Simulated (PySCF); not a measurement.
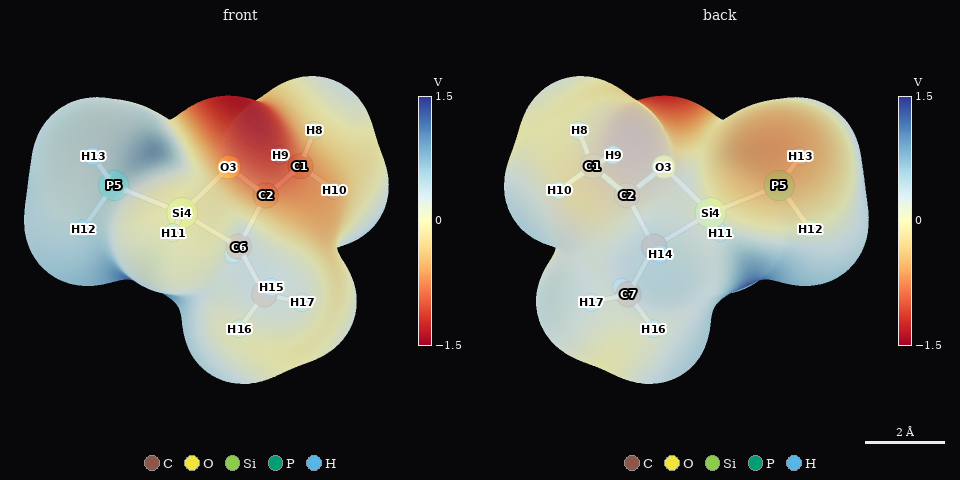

Figure 1: C₄H₁₀OPSi (doublet). The molecular electrostatic potential painted on the density surface at 0.001 e/bohr³, seen from the front and from behind; the colour scale runs from red (negative) to blue (positive).

Geometry: GFN2-xTB.

All numbers below come from UKS B3LYP, pcH-1 on C H O P Si, non-relativistic, mean-field spin-orbit, GIAO in PySCF 2.14.0, density-fitted response routines.

```yaml
atoms:
  - { symbol: C, position_ang: [-1.5219, -1.2013, 1.4340] }
  - { symbol: C, position_ang: [-0.5803, -0.1910, 0.9074] }
  - { symbol: O, position_ang: [0.7520, -0.2378, 1.3387] }
  - { symbol: Si, position_ang: [1.4161, 0.2418, -0.1169] }
  - { symbol: P, position_ang: [2.5851, -1.4345, -1.0352] }
  - { symbol: C, position_ang: [-0.4705, 0.2977, -0.5045] }
  - { symbol: C, position_ang: [-1.0971, 1.6610, -0.7656] }
  - { symbol: H, position_ang: [-1.3563, -1.3394, 2.5004] }
  - { symbol: H, position_ang: [-1.3903, -2.1755, 0.9442] }
  - { symbol: H, position_ang: [-2.5471, -0.8761, 1.2653] }
  - { symbol: H, position_ang: [2.0652, 1.5434, 0.0565] }
  - { symbol: H, position_ang: [3.0724, -0.6564, -2.0702] }
  - { symbol: H, position_ang: [3.6986, -1.1977, -0.2486] }
  - { symbol: H, position_ang: [-0.8655, -0.4227, -1.2285] }
  - { symbol: H, position_ang: [-0.7384, 2.3888, -0.0422] }
  - { symbol: H, position_ang: [-0.8482, 2.0119, -1.7650] }
  - { symbol: H, position_ang: [-2.1809, 1.5999, -0.6797] }
```

**Describe the electrostatic potential map.**

The most negative region (about −1.4 V) lies over O3, the most positive (about +1.2 V) over Si4. O3 is a likely acceptor of a hydrogen bond.

Cost: the PySCF run behind this (17 atoms in its input) took 96 s (wall time) on one thread of Arm Neoverse V1, with a peak memory of 0.97 GiB. The host was shared with other jobs.
